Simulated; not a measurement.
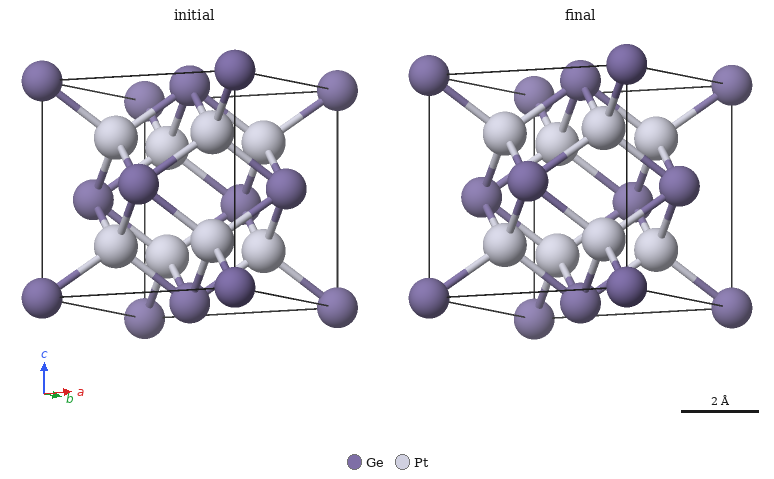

The structure of solid GePt2 (built on the fluorite_225 type) (coarse preliminary run) before (left) and after (right) a relaxation, at one scale.

Style: ball-and-stick. Shown: the conventional cell (4 times the calculation's cell), from a free direction. Lengths and directions refer to the drawn axes.

Case: fluorite type (Fm-3m, No. 225).

The calculation used DFT r2SCAN, scalar-relativistic, plane waves, PAW.

Input file:
```yaml
crystal:
  lattice:
    - [0.0, 2.8447834906, 2.8447834906]
    - [2.8447834906, 0.0, 2.8447834906]
    - [2.8447834906, 2.8447834906, 0.0]
  atoms:
    - { symbol: Ge, position: [0.0, 0.0, 0.0] }
    - { symbol: Pt, position: [0.25, 0.25, 0.25] }
    - { symbol: Pt, position: [0.75, 0.75, 0.75] }
basis:
  ecutwfc: 500
kpoints:
  mp_grid: { grid: [6, 6, 6] }
hamiltonian:
  xc: r2scan
scf:
  occupations: { method: gaussian, width: 0.1 }
  lower_state_search: "off"
output:
  forces: true
  stress: true
  eigenvalues: true
relax:
  adjacent_minimum: "off"
  f_tol: 0.04
  max_steps: 70
  cell: { stress_tol: 0.4 }
```

Run as
```bash
dft run input.yaml --threads 1 --pin off --max-ram 3072MiB --backend cpu --events-out ev --progress --plain --runs-dir out
```

Q: What changed between the two?

A: The atoms keep their places relative to the cell (all moves are under 0.005 Å). Cell: a = b = c 5.690 → 5.833 Å (+2.5 %). Volume +7.8 %. Among the contacts that change: Ge1–Pt2 2.464 → 2.526 Å. The space group stays Fm-3m (No. 225). Over 3 accepted moves (4 points after the start) the energy falls by 62.8 meV per atom. All forces vanish by symmetry, so only the cell relaxes. Pressure: 18.03 GPa at the start and 0.09 GPa at the end. The SCF was repeated once at an unchanged geometry on a basis and grid sized afresh for the cell, which shifted the energy by 0.7 meV per atom at most. Cost: 16 s on 1 thread of Arm Neoverse V2 (shared host), peak memory 0.47 GiB.
